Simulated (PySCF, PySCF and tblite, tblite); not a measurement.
# C2H8O2SSi2: conformers and averaged spectra, part 2 of 2

PySCF and tblite. Atoms count from 0. Earlier steps stand in the parts before.

### 5 The ensemble: properties at B3LYP/pcSseg-1 in acetone

The job: settings as JSON, then the geometry in Å.

```
{"job": {"study": "conf", "smiles": "CC(=O)O[SiH2][SiH2]S", "search": {"seed": 2939, "n_embed": 200, "ff_keep": 26, "window": 2.0, "nmax": 10, "temps": [200, 273.15, 298.15, 320, 600], "t_ref": 298.15, "order": 0.002, "w0": 100.0}, "level": {"nmr": {"xc": "B3LYP", "basis": "pcSseg-1", "solvent": "acetone"}}, "kind": "conf"}, "charge": 0, "multiplicity": 1}
C      2.850898     0.297466     0.403034
C      1.389995     0.169888     0.077827
O      0.886733     0.622900    -0.925637
O      0.706122    -0.479769     0.986077
Si    -0.948537    -0.796119     0.898528
Si    -1.602039     0.198324    -1.084517
S     -3.737950    -0.185480    -1.353042
H      3.364598     0.829101    -0.391965
H      3.277024    -0.695544     0.529151
H      2.961504     0.831463     1.344606
H     -1.382830    -0.211626     2.171089
H     -0.934229    -2.253758     1.029051
H     -1.125151    -0.422624    -2.313707
H     -1.535627     1.659935    -1.118114
H     -4.174924     0.443834    -0.274292
```

Log:

```text
conformer  sym    E(xTB)   E(DFT)   G(298.15 K)  weight  dipole/D
    1     Cs      0.000    1.277    1.814   0.0447    4.030
    2     C1      0.628    0.000    0.000   0.9553    5.024

mean shielding (ppm) by class
class atoms           200 K   273.15 K   298.15 K      320 K      600 K
  0 C  0            157.088    157.086    157.085    157.084    157.077
  1 C  1             -2.521     -2.525     -2.527     -2.529     -2.545
  2 O  2              -80.2    -80.206    -80.209    -80.211    -80.234
  3 O  3            133.171      133.3    133.348     133.39    133.847
  4 Si 4            373.652    373.518    373.468    373.423    372.947
  5 Si 5            413.732    413.712    413.704    413.697    413.624
  6 S  6            739.042    739.086    739.103    739.118    739.275
  7 H  7,8,9          29.51      29.51      29.51      29.51     29.508
  8 H  10,11         26.976     26.973     26.972     26.971     26.961
  9 H  12,13         26.763     26.759     26.758     26.756     26.743
 10 H  14            31.775      31.77     31.768     31.767      31.75
```

Run time: 3.1 min. Hardware: 1 thread of Intel Xeon at 2.50GHz, shared host. This counts the runs that the step sums up.

The search (ETKDG and KDG, MMFF94s, GFN2-xTB) embedded 200 structures, kept 12 distinct ones after the force field and 5 after xTB; 2 were carried on (window 2.0 kcal/mol at the search's own energies). Energies: B3LYP/pcSseg-1 in acetone with D3(BJ).

Conformer by conformer (298 K):

| no. | group | mirror pair | ΔE xTB | ΔE DFT | ΔG | weight (%) | μ (D) | O2–C1–O3–Si4 (°) | C1–O3–Si4–Si5 (°) | O3–Si4–Si5–S6 (°) | Si4–Si5–S6–H14 (°) | A, B, C (GHz) |
| --- | --- | --- | --- | --- | --- | --- | --- | --- | --- | --- | --- | --- |
| 1 | Cs | no | 0.00 | 1.28 | 1.81 | 4.5 | 4.03 | 0 | 0 | 180 | 180 | 3.82, 0.71, 0.61 |
| 2 | C1 | yes | 0.63 | 0.00 | 0.00 | 95.5 | 5.02 | 1 | -1 | 178 | 62 | 3.79, 0.70, 0.61 |

Energies in kcal/mol. ΔG holds xTB vibrations and rotation, symmetry numbers and mirror pairs.

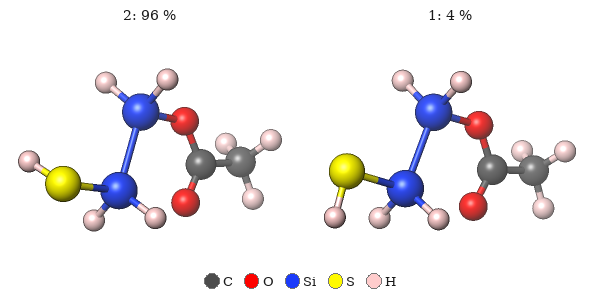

Conformers, most populated first.

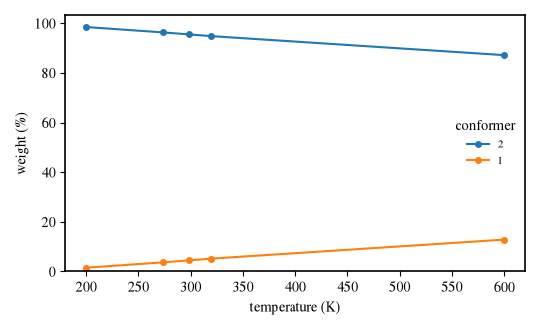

Weights against temperature.

Other ways of weighting, at the same temperature:

| scheme | 2 | 1 | mean μ (D) |
| --- | --- | --- | --- |
| DFT free energy | 96 | 4 | 4.98 |
| DFT energy, symmetry counted | 95 | 5 | 4.97 |
| DFT energy alone | 90 | 10 | 4.92 |
| xTB energy, symmetry counted | 41 | 59 | 4.44 |
| xTB free energy | 46 | 54 | 4.49 |
| lowest conformer only | 100 | 0 | 5.02 |
| equal weights | 50 | 50 | 4.53 |

Shifts against references run at the same level (13C TMS 182.8, 1H TMS 31.81, 29Si TMS 334.2 ppm of shielding), by class of atoms, at 298 K:

| atoms | environment | no. 2 | no. 1 | average |
| --- | --- | --- | --- | --- |
| C1 | carbonyl carbon | 185.3 | 185.5 | 185.3 |
| C0 | methyl carbon α to a carbonyl | 25.7 | 25.8 | 25.7 |
| H12, H13 | hydrogen on a silicon bonded to S, Si | 5.04 | 5.22 | 5.05 |
| H10, H11 | hydrogen on a silicon bonded to O, Si | 4.83 | 4.97 | 4.84 |
| H7, H8, H9 | hydrogen on a methyl carbon α to a carbonyl | 2.30 | 2.32 | 2.30 |
| H14 | hydrogen on a sulfur bonded to Si | 0.03 | 0.25 | 0.04 |
| O2 | carbonyl oxygen | -80.2 (σ) | -80.5 (σ) | -80.2 (σ) |
| O3 | oxygen bonded to C, Si | 133.1 (σ) | 139.1 (σ) | 133.3 (σ) |
| Si4 | silicon bonded to O, Si, 2 H | -39.5 | -33.3 | -39.2 |
| Si5 | silicon bonded to S, Si, 2 H | -79.5 | -78.6 | -79.5 |
| S6 | sulfur bonded to Si, H | 739 (σ) | 741 (σ) | 739 (σ) |

Effective distances for nuclear Overhauser effects, ⟨r⁻⁶⟩^(−1/6) over all pairs of two classes (Å): H12···H14 3.25.

### 6 Shieldings, conformer 1: LDA/pcSseg-1 in water

The job: settings as JSON, then the geometry in Å.

```
{"job": {"xc": "LDA", "basis": "pcSseg-1", "solvent": "water", "kind": "nmr", "pop": false}, "charge": 0, "multiplicity": 1}
C     -2.897404     0.001547     0.125056
C     -1.397723    -0.055961     0.055122
O     -0.773356    -1.089651    -0.035952
O     -0.826181     1.120250     0.102673
Si     0.841991     1.382540     0.047135
Si     1.722785    -0.739385    -0.122387
S      3.880488    -0.388130    -0.196996
H     -3.312183    -1.000159     0.070578
H     -3.270335     0.609051    -0.696651
H     -3.192763     0.480764     1.056050
H      1.015359     2.145683     1.283887
H      0.912659     2.292887    -1.096567
H      1.478227    -1.472518    -1.365204
H      1.584952    -1.620166     1.038333
H      4.229070    -1.658764    -0.286988
```

Log:

```text
coarse grid: 14176 points
cycle   1  E = -1202.9512236566  dE =  8.177e-01  |g| = 1.042e+00  |ddm| = 3.561e+00
cycle   2  E = -1202.1644800092  dE =  7.867e-01  |g| = 2.221e+00  |ddm| = 2.784e+00
cycle   3  E = -1203.1066480208  dE = -9.422e-01  |g| = 4.715e-01  |ddm| = 2.362e+00
cycle   4  E = -1203.1468659562  dE = -4.022e-02  |g| = 1.543e-01  |ddm| = 4.061e-01
cycle   5  E = -1203.1496967113  dE = -2.831e-03  |g| = 7.979e-02  |ddm| = 1.516e-01
cycle   6  E = -1203.1510149233  dE = -1.318e-03  |g| = 9.790e-03  |ddm| = 7.059e-02
cycle   7  E = -1203.1510353539  dE = -2.043e-05  |g| = 3.610e-03  |ddm| = 1.312e-02
cycle   8  E = -1203.1510388945  dE = -3.541e-06  |g| = 7.055e-04  |ddm| = 4.714e-03
final grid: 123408 points
cycle   9  E = -1203.1986523810  dE = -2.351e-05  |g| = 3.593e-03  |ddm| = 1.735e-02
cycle  10  E = -1203.1986476966  dE =  4.684e-06  |g| = 6.002e-03  |ddm| = 6.771e-03
cycle  11  E = -1203.1986546732  dE = -6.977e-06  |g| = 1.745e-03  |ddm| = 4.582e-03
cycle  12  E = -1203.1986552117  dE = -5.385e-07  |g| = 3.313e-04  |ddm| = 1.342e-03
cycle  13  E = -1203.1986552295  dE = -1.778e-08  |g| = 1.209e-04  |ddm| = 2.738e-04
cycle  14  E = -1203.1986552322  dE = -2.698e-09  |g| = 2.887e-05  |ddm| = 9.819e-05
cycle  15  E = -1203.1986552324  dE = -1.655e-10  |g| = 5.477e-06  |ddm| = 2.992e-05
converged SCF energy = -1203.1986552324

GIAO shielding tensors (ppm)
atom      isotropic    diamagn.    paramagn.     s11        s22        s33       span
  0 C      159.267     250.415     -91.148    138.259    145.063    194.478     56.219
  1 C       -1.640     253.199    -254.839    -87.600     13.754     68.925    156.524
  2 O      -88.067     407.504    -495.572   -335.692   -159.058    230.547    566.239
  3 O      128.402     403.065    -274.663     -6.547    156.213    235.540    242.087
  4 Si     346.982     882.358    -535.375    297.989    322.555    420.403    122.414
  5 Si     400.714     880.015    -479.301    383.944    394.303    423.896     39.952
  6 S      749.358    1056.927    -307.569    676.667    678.655    892.752    216.084
  7 H       29.272      27.621       1.651     24.763     28.065     34.988     10.225
  8 H       28.752      27.255       1.497     24.972     27.553     33.732      8.761
  9 H       28.740      27.235       1.505     24.996     27.498     33.725      8.729
 10 H       25.766      28.939      -3.173     21.777     24.921     30.601      8.824
 11 H       25.767      28.937      -3.170     21.779     24.922     30.600      8.822
 12 H       25.426      30.132      -4.706     19.987     26.030     30.261     10.274
 13 H       25.427      30.131      -4.704     20.000     26.025     30.256     10.256
 14 H       30.602      28.235       2.367     22.278     26.739     42.790     20.512
```

Wall time 33 s (1 thread of Intel Xeon at 2.50GHz, shared host); peak memory 0.75 GiB.

In short: HOMO -5.98 eV, LUMO -1.72 eV; dipole 4.15 D.

### 7 Single-point energy, conformer 1: LC-wPBE/def2-SVP in water

The job, as its differences from that of step 6:

```diff
@@ -1,2 +1,2 @@
-{"job": {"xc": "LDA", "basis": "pcSseg-1", "solvent": "water", "kind": "nmr", "pop": false}, "charge": 0, "multiplicity": 1}
+{"job": {"xc": "LC-wPBE", "basis": "def2-SVP", "solvent": "water", "kind": "sp"}, "charge": 0, "multiplicity": 1}
 C     -2.897404     0.001547     0.125056
```

Log:

```text
coarse grid: 14176 points
cycle   1  E = -1207.4248690717  dE =  9.748e-01  |g| = 9.583e-01  |ddm| = 3.821e+00
cycle   2  E = -1207.4267319515  dE = -1.863e-03  |g| = 1.053e+00  |ddm| = 1.520e+00
cycle   3  E = -1207.6177516289  dE = -1.910e-01  |g| = 9.259e-02  |ddm| = 7.952e-01
cycle   4  E = -1207.6193535632  dE = -1.602e-03  |g| = 5.560e-02  |ddm| = 1.143e-01
cycle   5  E = -1207.6199385647  dE = -5.850e-04  |g| = 1.314e-02  |ddm| = 5.315e-02
cycle   6  E = -1207.6199838385  dE = -4.527e-05  |g| = 2.732e-03  |ddm| = 1.874e-02
cycle   7  E = -1207.6199853201  dE = -1.482e-06  |g| = 8.059e-04  |ddm| = 6.285e-03
final grid: 123408 points
cycle   8  E = -1207.8130097003  dE = -3.031e-05  |g| = 4.149e-03  |ddm| = 2.878e-02
cycle   9  E = -1207.8130116384  dE = -1.938e-06  |g| = 3.277e-03  |ddm| = 7.075e-03
cycle  10  E = -1207.8130138966  dE = -2.258e-06  |g| = 6.227e-04  |ddm| = 2.723e-03
cycle  11  E = -1207.8130139789  dE = -8.237e-08  |g| = 2.093e-04  |ddm| = 8.200e-04
cycle  12  E = -1207.8130139926  dE = -1.366e-08  |g| = 9.250e-05  |ddm| = 4.668e-04
cycle  13  E = -1207.8130139948  dE = -2.184e-09  |g| = 2.855e-05  |ddm| = 1.276e-04
cycle  14  E = -1207.8130139950  dE = -2.624e-10  |g| = 6.333e-06  |ddm| = 5.436e-05
converged SCF energy = -1207.8130139950
```

Run time: 28 s. Hardware: 1 thread of Intel Xeon at 2.50GHz, shared host; peak memory 0.68 GiB.

Key values: HOMO -9.75 eV, LUMO 1.80 eV; dipole 3.97 D.

### 8 Shieldings, conformer 2: LDA/pcSseg-1 in water

The job: settings as JSON, then the geometry in Å.

```
{"job": {"xc": "LDA", "basis": "pcSseg-1", "solvent": "water", "kind": "nmr", "pop": false}, "charge": 0, "multiplicity": 1}
C      2.850898     0.297466     0.403034
C      1.389995     0.169888     0.077827
O      0.886733     0.622900    -0.925637
O      0.706122    -0.479769     0.986077
Si    -0.948537    -0.796119     0.898528
Si    -1.602039     0.198324    -1.084517
S     -3.737950    -0.185480    -1.353042
H      3.364598     0.829101    -0.391965
H      3.277024    -0.695544     0.529151
H      2.961504     0.831463     1.344606
H     -1.382830    -0.211626     2.171089
H     -0.934229    -2.253758     1.029051
H     -1.125151    -0.422624    -2.313707
H     -1.535627     1.659935    -1.118114
H     -4.174924     0.443834    -0.274292
```

Log:

```text
coarse grid: 14176 points
cycle   1  E = -1202.9535980420  dE =  8.112e-01  |g| = 1.041e+00  |ddm| = 3.561e+00
cycle   2  E = -1202.1791826426  dE =  7.744e-01  |g| = 2.211e+00  |ddm| = 2.738e+00
cycle   3  E = -1203.1102017778  dE = -9.310e-01  |g| = 4.638e-01  |ddm| = 2.311e+00
cycle   4  E = -1203.1490558535  dE = -3.885e-02  |g| = 1.529e-01  |ddm| = 3.992e-01
cycle   5  E = -1203.1518530960  dE = -2.797e-03  |g| = 7.821e-02  |ddm| = 1.500e-01
cycle   6  E = -1203.1531223039  dE = -1.269e-03  |g| = 9.775e-03  |ddm| = 7.048e-02
cycle   7  E = -1203.1531433298  dE = -2.103e-05  |g| = 3.587e-03  |ddm| = 1.415e-02
cycle   8  E = -1203.1531469870  dE = -3.657e-06  |g| = 6.898e-04  |ddm| = 4.936e-03
final grid: 123408 points
cycle   9  E = -1203.2008452498  dE = -2.416e-05  |g| = 3.810e-03  |ddm| = 1.840e-02
cycle  10  E = -1203.2008368469  dE =  8.403e-06  |g| = 7.605e-03  |ddm| = 7.956e-03
cycle  11  E = -1203.2008475695  dE = -1.072e-05  |g| = 2.062e-03  |ddm| = 5.943e-03
cycle  12  E = -1203.2008483601  dE = -7.907e-07  |g| = 2.723e-04  |ddm| = 1.521e-03
cycle  13  E = -1203.2008483747  dE = -1.456e-08  |g| = 6.662e-05  |ddm| = 2.249e-04
cycle  14  E = -1203.2008483756  dE = -8.952e-10  |g| = 2.475e-05  |ddm| = 7.949e-05
converged SCF energy = -1203.2008483756

GIAO shielding tensors (ppm)
atom      isotropic    diamagn.    paramagn.     s11        s22        s33       span
  0 C      159.419     250.391     -90.972    138.549    145.204    194.503     55.954
  1 C       -1.428     253.193    -254.621    -86.885     13.723     68.877    155.762
  2 O      -87.441     407.251    -494.692   -336.186   -159.014    232.878    569.064
  3 O      120.262     403.702    -283.440     -8.455    148.228    221.014    229.469
  4 Si     355.212     883.061    -527.849    301.938    342.398    421.301    119.363
  5 Si     402.497     880.158    -477.661    360.994    421.588    424.909     63.915
  6 S      742.997    1056.988    -313.990    672.894    696.009    860.088    187.193
  7 H       29.289      27.525       1.764     24.795     28.067     35.003     10.208
  8 H       28.778      27.313       1.466     24.999     27.591     33.745      8.746
  9 H       28.771      27.444       1.327     25.030     27.523     33.760      8.729
 10 H       25.961      29.772      -3.811     22.023     25.162     30.697      8.673
 11 H       25.947      29.426      -3.479     22.011     25.088     30.743      8.732
 12 H       25.894      29.388      -3.494     21.118     26.529     30.035      8.917
 13 H       25.355      29.992      -4.637     19.574     26.209     30.281     10.707
 14 H       30.764      29.653       1.111     22.744     27.270     42.279     19.535
```

Run time: 34 s. Hardware: 1 thread of Intel Xeon at 2.50GHz, shared host; peak memory 0.78 GiB.

This run: HOMO -5.97 eV, LUMO -1.54 eV; dipole 5.21 D.

### 9 Single-point energy, conformer 2: LC-wPBE/def2-SVP in water

The job, as its differences from that of step 8:

```diff
@@ -1,2 +1,2 @@
-{"job": {"xc": "LDA", "basis": "pcSseg-1", "solvent": "water", "kind": "nmr", "pop": false}, "charge": 0, "multiplicity": 1}
+{"job": {"xc": "LC-wPBE", "basis": "def2-SVP", "solvent": "water", "kind": "sp"}, "charge": 0, "multiplicity": 1}
 C      2.850898     0.297466     0.403034
```

Log:

```text
coarse grid: 14176 points
cycle   1  E = -1207.4258486316  dE =  9.660e-01  |g| = 9.589e-01  |ddm| = 3.820e+00
cycle   2  E = -1207.4275226414  dE = -1.674e-03  |g| = 1.054e+00  |ddm| = 1.520e+00
cycle   3  E = -1207.6190221488  dE = -1.915e-01  |g| = 9.274e-02  |ddm| = 7.960e-01
cycle   4  E = -1207.6206433233  dE = -1.621e-03  |g| = 5.529e-02  |ddm| = 1.140e-01
cycle   5  E = -1207.6212277079  dE = -5.844e-04  |g| = 1.335e-02  |ddm| = 5.364e-02
cycle   6  E = -1207.6212798317  dE = -5.212e-05  |g| = 2.728e-03  |ddm| = 1.886e-02
cycle   7  E = -1207.6212832753  dE = -3.444e-06  |g| = 7.951e-04  |ddm| = 6.472e-03
final grid: 123408 points
cycle   8  E = -1207.8145322760  dE = -3.051e-05  |g| = 4.258e-03  |ddm| = 2.839e-02
cycle   9  E = -1207.8145337267  dE = -1.451e-06  |g| = 3.566e-03  |ddm| = 7.019e-03
cycle  10  E = -1207.8145365728  dE = -2.846e-06  |g| = 6.409e-04  |ddm| = 2.886e-03
cycle  11  E = -1207.8145364312  dE =  1.417e-07  |g| = 2.183e-04  |ddm| = 8.330e-04
cycle  12  E = -1207.8145364460  dE = -1.480e-08  |g| = 9.939e-05  |ddm| = 4.762e-04
cycle  13  E = -1207.8145364486  dE = -2.635e-09  |g| = 2.829e-05  |ddm| = 1.423e-04
cycle  14  E = -1207.8145364489  dE = -2.860e-10  |g| = 6.483e-06  |ddm| = 5.851e-05
converged SCF energy = -1207.8145364489
```

Run time: 29 s. Hardware: 1 thread of Intel Xeon at 2.50GHz, shared host; peak memory 0.69 GiB.

This run: HOMO -9.62 eV, LUMO 2.00 eV; dipole 5.00 D.

### 10 Averages: properties at LDA/pcSseg-1 in water

The job: settings as JSON, then the geometry in Å.

```
{"job": {"study": "conf", "smiles": "CC(=O)O[SiH2][SiH2]S", "search": {"seed": 2939, "n_embed": 200, "ff_keep": 26, "window": 2.0, "nmax": 10, "temps": [200, 273.15, 298.15, 320, 600], "t_ref": 298.15, "order": 0.002, "w0": 100.0}, "level": {"nmr": {"xc": "LDA", "basis": "pcSseg-1", "solvent": "water"}, "sp": {"xc": "LC-wPBE", "basis": "def2-SVP", "solvent": "water"}, "change": "LDA/pcSseg-1; solvent water; energies LC-wPBE/def2-SVP", "top": 4}, "kind": "conf"}, "charge": 0, "multiplicity": 1}
C      2.850898     0.297466     0.403034
C      1.389995     0.169888     0.077827
O      0.886733     0.622900    -0.925637
O      0.706122    -0.479769     0.986077
Si    -0.948537    -0.796119     0.898528
Si    -1.602039     0.198324    -1.084517
S     -3.737950    -0.185480    -1.353042
H      3.364598     0.829101    -0.391965
H      3.277024    -0.695544     0.529151
H      2.961504     0.831463     1.344606
H     -1.382830    -0.211626     2.171089
H     -0.934229    -2.253758     1.029051
H     -1.125151    -0.422624    -2.313707
H     -1.535627     1.659935    -1.118114
H     -4.174924     0.443834    -0.274292
```

Log:

```text
conformer  sym    E(xTB)   E(DFT)   G(298.15 K)  weight  dipole/D
    1     Cs      0.000    0.972    1.510   0.0725    3.973
    2     C1      0.628    0.000    0.000   0.9275    5.002

mean shielding (ppm) by class
class atoms           200 K   273.15 K   298.15 K      320 K      600 K
  0 C  0            159.414    159.409    159.407    159.406    159.394
  1 C  1             -1.435     -1.441     -1.444     -1.445     -1.462
  2 O  2            -87.461     -87.48    -87.486    -87.492    -87.541
  3 O  3            120.522     120.77    120.853    120.922    121.562
  4 Si 4             354.95    354.699    354.615    354.545    353.898
  5 Si 5             402.44    402.386    402.368    402.353    402.213
  6 S  6              743.2    743.394    743.458    743.512    744.013
  7 H  7,8,9         28.945     28.944     28.944     28.944     28.942
  8 H  10,11         25.948     25.942      25.94     25.939     25.924
  9 H  12,13         25.618     25.612      25.61     25.608     25.593
 10 H  14            30.759     30.754     30.752     30.751     30.738
```

Run time: 2.1 min. Hardware: 1 thread of Intel Xeon at 2.50GHz, shared host. This counts the runs that the step sums up.

Against the first level, at 298 K (shieldings, ppm; largest changes first):

| atoms | B3LYP/pcSseg-1 in acetone | LDA/pcSseg-1 in water | change |
| --- | --- | --- | --- |
| Si4 | 373.5 | 354.6 | -18.9 |
| O3 | 133.3 | 120.9 | -12.5 |
| Si5 | 413.7 | 402.4 | -11.3 |
| O2 | -80.2 | -87.5 | -7.3 |
| S6 | 739 | 743 | +4 |
| C0 | 157.1 | 159.4 | +2.3 |
| H12, H13 | 26.76 | 25.61 | -1.15 |
| C1 | -2.5 | -1.4 | +1.1 |
| H10, H11 | 26.97 | 25.94 | -1.03 |
| H14 | 31.77 | 30.75 | -1.02 |

Weights: from B3LYP/pcSseg-1 in acetone energies 1: 4 %, 2: 96 %; from LC-wPBE/def2-SVP in water energies 1: 7 %, 2: 93 % (with a dispersion term where the level has one and the same thermal terms, so they don't follow from the SCF energies alone). Times: 3.1 min and 2.1 min.

### 11 Outcome

The summary covers parts 1 to 2.

```
                                        quantity                                                value
                                      conformers  2; the first in weight is no. 2 (C1), 96 % at 298 K
                         root-mean-square dipole                                               4.98 D
 averaged 13C shifts (B3LYP/pcSseg-1 in acetone)                                      185.3, 25.7 ppm
  averaged 1H shifts (B3LYP/pcSseg-1 in acetone)                           5.05, 4.84, 2.30, 0.04 ppm
averaged 29Si shifts (B3LYP/pcSseg-1 in acetone)                                     -39.2, -79.5 ppm
```

At 298 K conformer 2 holds 96 % of the ensemble (98 % at 200 K, 87 % at 600 K). xTB puts no. 1 lowest, DFT no. 2. Protons on O, N, S or Se exchange and bind to solvent, so their values hold for the lone molecule only. Going from B3LYP/pcSseg-1 in acetone to LDA/pcSseg-1 in water moves Si4 most, by 18.9 ppm of raw shielding; the energies behind both averages, dispersion terms included where typed, rank the same conformer first.
